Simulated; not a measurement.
SiNH6F: several calculations on one system

**1. Relaxation**

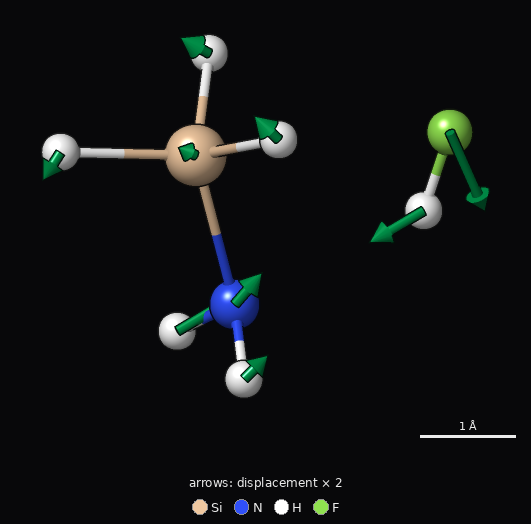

This is a relaxation of SiNH$_{6}$F. The starting structure is drawn; green arrows show the displacements, 2 times their true length. The two geometries are superimposed by the best rigid fit.

Style: ball-and-stick. Shown at a tilt.

The run was meant to prepare an end point of a later path (reaction) calculation, from a guessed geometry; whether the relaxed structure still is that end point isn't judged here.

The calculation used RKS PBE0/def2-SVP.

Input
```yaml
crystal:
  periodic: [false, false, false]
  atoms:
    - { symbol: Si, position_ang: [-0.075204, 0.145447, 0.17897] }
    - { symbol: "N", position_ang: [-0.031276, 0.041582, 1.973542] }
    - { symbol: H, position_ang: [-0.938693, 0.059964, 2.437173] }
    - { symbol: H, position_ang: [0.581086, 0.715363, 2.430311] }
    - { symbol: H, position_ang: [1.323366, 0.270412, -0.306921] }
    - { symbol: H, position_ang: [-0.82597, 1.356464, -0.292946] }
    - { symbol: H, position_ang: [-0.801823, -1.04341, -0.338077] }
    - { symbol: F, position_ang: [1.355133, -2.193981, 0.747487] }
    - { symbol: H, position_ang: [1.074379, -1.87204, 1.56976] }
basis:
  gaussian: { orbitals: def2-SVP }
hamiltonian:
  xc: pbe0
relax:
  f_tol: 0.03
  max_steps: 50
```

Run as
```bash
dft run input.yaml --threads 1 --pin off --max-ram 2048MiB --backend cpu --events-out ev --progress --plain --runs-dir out
```

Atoms of which element are displaced furthest, and by how much?

Answer. Fluorine: up to 0.54 Å, against 0.37 Å for hydrogen.

What did the optimiser do to the structure, and how much energy did it gain?

Answer. The atom that moves furthest after the best rigid fit is F8 (0.54 Å). By element the largest moves are F 0.54 Å, H 0.37 Å, N 0.23 Å, Si 0.12 Å. Among the contacts that change: Si1–N2 1.798 → 1.769 Å, F8–H9 0.927 → 0.951 Å. Among the angles between lasting bonds that change: H5–Si1–H7 114.4° → 112.1°. Over 6 accepted moves (7 points after the start) the energy falls by 0.271 eV. Largest force component: 0.77 eV/Å at the start, 0.018 eV/Å at the end. The line search rejected the trial step at point 3 of the run, counted from 0. Cost: 9.3 s on 1 thread of AMD EPYC 9R45 96-Core Processor (Zen 5), on a shared host, peak memory 0.15 GiB.

Limits of the set-up: the start holds two separate molecules, 2.2 Å apart at their closest, whose relative position is a soft coordinate and is computed without a dispersion correction.

**2. Relaxation**

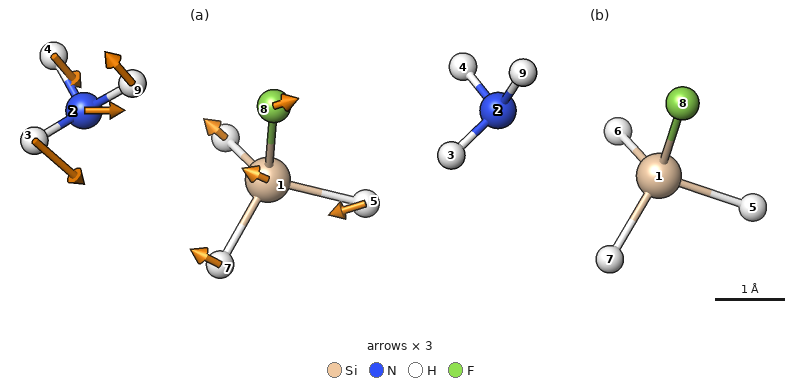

The structure of SiNH₆F before (left) and after (right) a relaxation, at one scale. The orange arrows give the displacements, magnified 3 times.

The picture is a ball-and-stick view, seen from a free direction.

The run was meant to prepare an end point of a later path (reaction) calculation, from a guessed geometry; whether the relaxed structure still is that end point isn't judged here.

Method: RKS PBE0/def2-SVP.

Input file:
```yaml
crystal:
  periodic: [false, false, false]
  atoms:
    - { symbol: Si, position_ang: [0.397134, -0.222891, -0.483514] }
    - { symbol: "N", position_ang: [-0.237329, -0.21367, 2.465687] }
    - { symbol: H, position_ang: [-0.961478, -0.690534, 3.003314] }
    - { symbol: H, position_ang: [0.123542, 0.530239, 3.064507] }
    - { symbol: H, position_ang: [0.905016, -0.357303, -1.887081] }
    - { symbol: H, position_ang: [0.443328, 1.214399, -0.102124] }
    - { symbol: H, position_ang: [-0.971513, -0.804783, -0.417808] }
    - { symbol: F, position_ang: [1.420947, -1.089278, 0.416946] }
    - { symbol: H, position_ang: [0.541354, -0.886379, 2.339371] }
basis:
  gaussian: { orbitals: def2-SVP }
hamiltonian:
  xc: pbe0
relax:
  f_tol: 0.03
  max_steps: 50
```

Launched with:
```bash
dft run input.yaml --threads 1 --pin off --max-ram 2048MiB --backend cpu --events-out ev --progress --plain --runs-dir out
```

What changed between the two?

After 6 accepted moves (7 points after the start) the energy has fallen by 1.18 kcal/mol. Largest force component: 0.58 eV/Å at the start, 0.023 eV/Å at the end. The line search rejected the trial step at point 4 of the run, counted from 0. The atom that moves furthest after the best rigid fit is H3 (0.38 Å). Largest moves by element: H 0.38 Å, N 0.20 Å, Si 0.15 Å, F 0.14 Å. Near-neighbour distances that change, for instance: Si1–N2 3.017 → 2.684 Å, Si1–F8 1.615 → 1.636 Å, N2–H9 1.037 → 1.019 Å, Si1–H5 1.499 → 1.503 Å. Bond angles that change, for instance: H7–Si1–F8 110.4° → 113.3°, H5–Si1–F8 105.0° → 102.2°, H5–Si1–H7 108.5° → 105.9°. Cost: 9.1 s on 1 thread of AMD EPYC 9R45 96-Core Processor (Zen 5) (shared host), peak memory 0.15 GiB.

**3. Path**

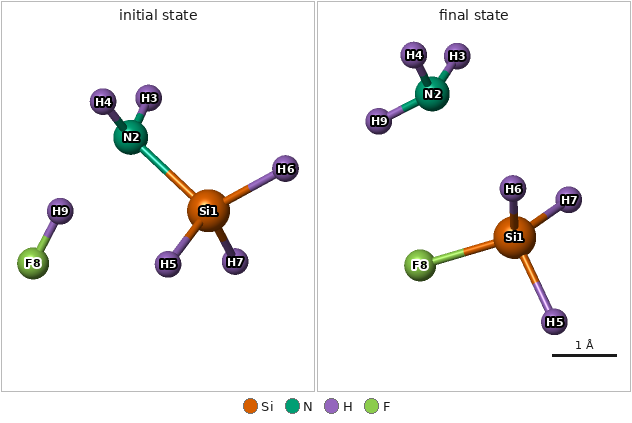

The two relaxed end points of a path for SiNH₆F. The picture is a ball-and-stick view, seen at a tilt.

Computed with RKS PBE0/def2-SVP.

Run with 5 movable images; climbing image; force threshold 0.05 eV/Å; iteration limit 60.

Start:
```xyz
9

Si   -0.1143    0.2248    0.0979
N     0.0787   -0.1000    1.8266
H    -0.7816   -0.2558    2.3490
H     0.6491    0.5705    2.3387
H     1.2518    0.3482   -0.4763
H    -0.8699    1.4877   -0.1798
H    -0.8652   -0.9190   -0.4840
F     1.3799   -2.3158    1.2802
H     0.9325   -1.5607    1.6470
```

End:
```xyz
9

Si    0.3661   -0.1565   -0.3280
N    -0.1097   -0.3420    2.3070
H    -0.9994   -0.7279    2.6189
H     0.0736    0.4843    2.8744
H     0.7299   -0.1304   -1.7860
H     0.4601    1.2511    0.1418
H    -0.9968   -0.7472   -0.2576
F     1.5246   -1.1267    0.2989
H     0.6127   -1.0250    2.5298
```

### What barrier does the band find between them, and by what path?

Forward barrier 0.58 eV, backward barrier 1.12 eV, with image 1 at the top; the reaction energy is −0.54 eV. Breaking: F8–H9 (0.95 → 1.22 at the top → 2.41 Å), Si1–N2 (1.77 → 1.88 at the top → 2.68 Å). Forming: N2–H9 (1.70 → 1.20 at the top → 1.02 Å), Si1–F8 (3.18 → 2.08 at the top → 1.64 Å). The band converged in 19 iterations, with a climbing image at the top. At the top, the vibrational analysis gives one imaginary mode (654i cm⁻¹), as a transition state must have.

Energies of the converged images:

```json
{"image": "0", "path (Å)": "0.00", "E (eV)": "0.000"}
{"image": "1", "path (Å)": "1.10", "E (eV)": "0.583"}
{"image": "2", "path (Å)": "1.87", "E (eV)": "0.062"}
{"image": "3", "path (Å)": "2.65", "E (eV)": "-0.098"}
{"image": "4", "path (Å)": "3.42", "E (eV)": "-0.430"}
{"image": "5", "path (Å)": "4.20", "E (eV)": "-0.543"}
{"image": "6", "path (Å)": "4.97", "E (eV)": "-0.541"}
```

The geometry at the top of the path:

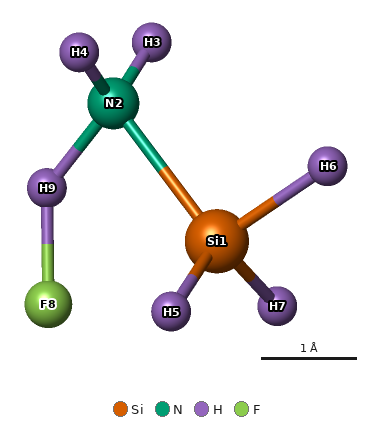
